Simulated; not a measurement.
Redistribution: C3H5F + C3H6F2O → C3H6 + C3H5F3O

Species: C3H5F `FC1CC1`, singlet; C3H6F2O `FCCOCF`, singlet; C3H6 (cyclopropane) `C1CC1`, singlet; C3H5F3O `FCOCC(F)F`, singlet. The partners trade F for H; both sit on C, so the bond types are kept.

Shapes, held fixed at every level: PBE0-D4/def2-TZVP. Flexible molecules stand in one conformer, not always the lowest. Programs: an electronic-structure code. Electronic energies: no zero-point or thermal term.

```
               level                    kind  ΔE (kJ/mol)  less CCSD(T)/CBS estimate
   PBE-D4/def2-TZVPP                     GGA        -29.8                       +1.6
  PBE0-D4/def2-TZVPP           global hybrid        -31.3                       +0.1
  wB97X-V/def2-TZVPP  range-separated hybrid        -32.4                       -1.0
   B2PLYP/def2-TZVPP           double hybrid        -30.4                       +1.0
      MP2/def2-TZVPP     perturbation theory        -36.4                       -5.0
     CCSD/def2-TZVPP   coupled cluster or CI        -33.6                       -2.2
CCSD(T)/CBS estimate   coupled cluster or CI        -31.4                        0.0
```

The highest level, CCSD(T)/CBS estimate, gives ΔE = -31.4 kJ/mol; the levels span -36.4 to -29.8. The column of differences is taken from that level and isn't an error. No measured value is set beside it here. The CBS estimate extrapolates MP2 from def2-TZVPP and def2-QZVPP and adds CCSD(T) − MP2 in the triple-zeta set, cores frozen.

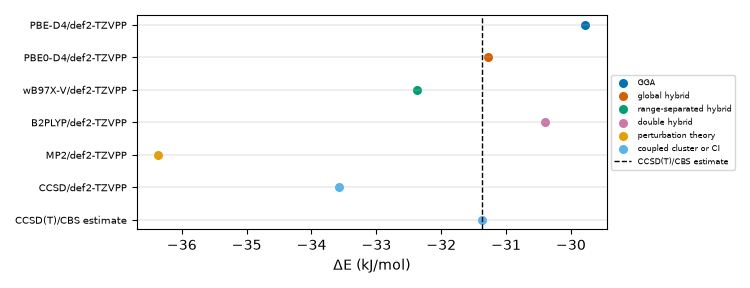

The values of the table, level by level.

Cost: 23 of the runs behind this (inputs of 9 to 12 atoms) needed 2.1 s to 3.5 min of wall time each (median 4.3 s), on 2 to 4 threads of AMD EPYC 7R13 or Intel Xeon Platinum 8488C (where recorded), plus one NVIDIA H100 GPU for 5 of the runs. Some hosts and some GPUs were shared, so the times are rough. The program was a development build.
